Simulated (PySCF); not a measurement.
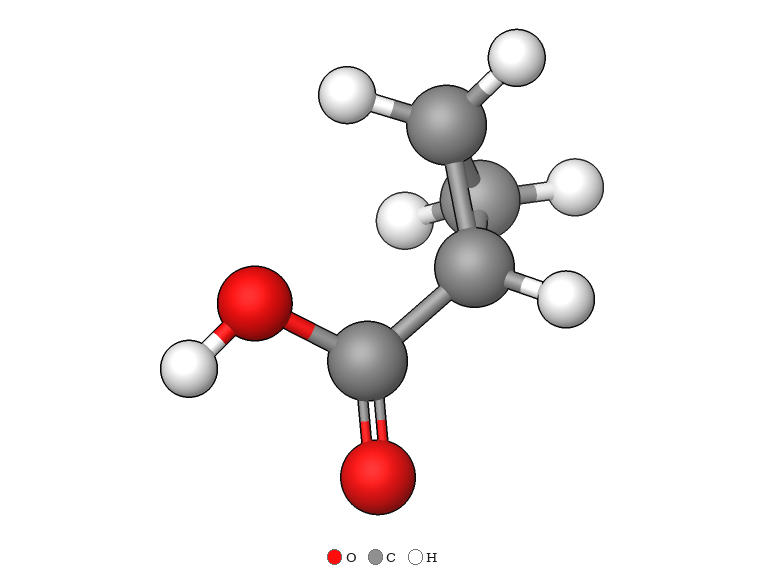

Geometry: an image of a reaction path computed with GFN2-xTB, not a minimum. Level of theory: PBE0/pcSseg-1, gas phase (PySCF 2.14.0).

Computed properties:

The species is C₄H₆O₂ (`O=C(O)C1CC1`).
- dipole moment: 2.02 D
- HOMO energy (Kohn–Sham orbital): −7.85 eV
- LUMO energy (Kohn–Sham orbital): 0.18 eV
- HOMO–LUMO gap: 8.04 eV

Timing: the PBE0/pcSseg-1 NMR shielding run behind this (12 atoms in its input) took 8.7 s on one thread of Arm Neoverse V1, with a peak memory of 0.65 GiB. The host was shared with other jobs.
